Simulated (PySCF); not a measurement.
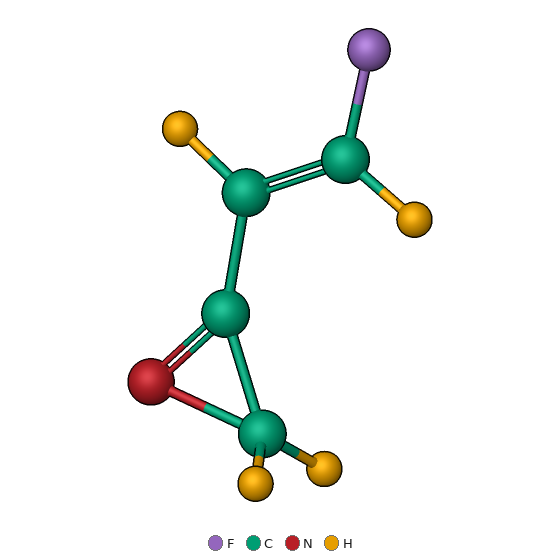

The picture comes from a calculation with PySCF.

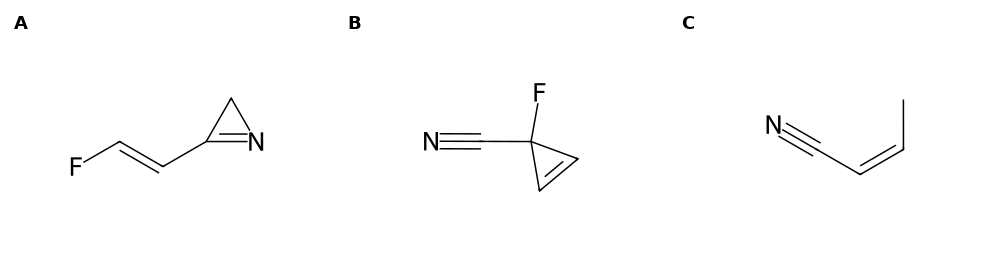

**Which structural formula matches the 3D model?**

A, `F/C=C/C1=NC1`.

Time and hardware: 3 timed runs behind this (inputs of 8 to 10 atoms) took 17 to 28 s of wall time each, on one thread of Arm Neoverse V1 or Arm Neoverse V2. The hosts were shared with other jobs, which can slow a run.
